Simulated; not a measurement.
Single-point calculation, with input and output: ThB

ThB (Fm-3m, 2 atoms in the cell), set up with DFT, PBEsol, plane waves, PAW.

The structure was built on a prototype by a generator; it need not be a known phase.

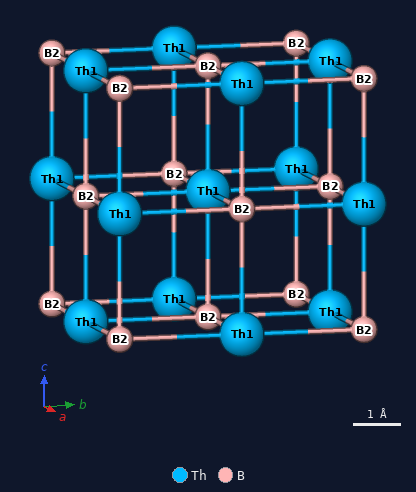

*The structure (ball-and-stick view of the cell 4 times as large as that of the calculation, set on its symmetry axes, seen slightly off an axis; atoms are numbered from 1 in the order of the input).*

Near neighbours in the crystal (not all of them lie inside the picture): Th has 6 B at 2.72 Å; B has 6 Th at 2.72 Å.

Input
```yaml
crystal:
  lattice:
    - [0.0, 2.7201375848, 2.7201375848]
    - [2.7201375848, 0.0, 2.7201375848]
    - [2.7201375848, 2.7201375848, 0.0]
  atoms:
    - { symbol: Th, position: [0.5, 0.5, 0.5] }
    - { symbol: B, position: [0.0, 0.0, 0.0] }
basis:
  ecutwfc: 420
  ecutrho_ratio: 0
kpoints:
  mp_grid: { grid: [10, 10, 10] }
hamiltonian:
  xc: pbesol
scf:
  occupations: { method: gaussian, width: 0.05 }
  max_iter: 60
output:
  forces: true
  stress: true
```

Command:
```bash
dft run input.yaml --threads 4 --pin off --max-ram 4096MiB --backend cpu --events-out ev --progress --plain --runs-dir out
```

Log
```
Error: invalid value for `basis.ecutrho_ratio`: must be in [1, 1024]; got 0
```

What the run reported

```json
{"quantity": "outcome", "value": "refused by the program"}
{"quantity": "space group (tolerance 0.01 Å)", "value": "Fm-3m (225)"}
{"quantity": "hardware", "value": "4 CPU threads, shared host"}
```

A setting was made wrong on purpose: a density cutoff under the waves' (`basis.ecutrho_ratio`). The density grid cannot represent the products of the waves. The program refused the input: “invalid value for `basis.ecutrho_ratio`: must be in [1, 1024]; got 0”

Timing: the run behind this (2 atoms in its input) lasted 0.14 s of wall time on 4 threads (processor not recorded). The program was a development build.
